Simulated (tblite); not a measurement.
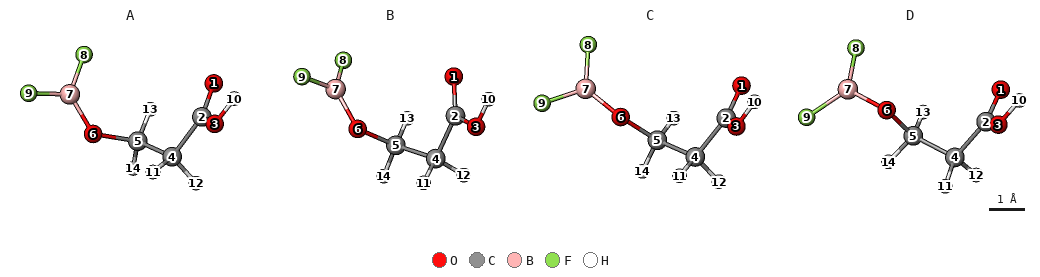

4 geometries from one relaxation of C3H5BF2O3, in shuffled order. A ball-and-stick model, seen from a free direction.

Theory: GFN2-xTB geometry optimisation, gas phase in tblite. 

### Order the frames from highest to lowest energy.

D, C, A, B. They are steps 0, 22, 48, 99, at +55.3 kcal/mol, +10.2 kcal/mol, +0.98 kcal/mol relative to the last. Over 99 geometry steps the energy falls by 55.3 kcal/mol. The largest move after the best rigid fit is that of F9, 1.74 Å. By element the largest moves are F 1.74 Å, O 0.94 Å, H 0.76 Å, C 0.42 Å, B 0.23 Å. Some distances before and after: O6–B7 1.463 → 1.318 Å, B7–F9 1.461 → 1.320 Å, B7–F8 1.466 → 1.325 Å, O1–C2 1.273 → 1.199 Å. Among the angles between lasting bonds that change: C5–O6–B7 106.3° → 125.0°, C2–O3–H10 121.7° → 110.7°, O3–C2–C4 120.8° → 111.4°. Groups turn about O6–B7 by about 90°, C5–O6 by about 50°, C2–C4 by about 35°. Cost: 0.45 s on 1 thread of Arm Neoverse V2, with other jobs on the host.
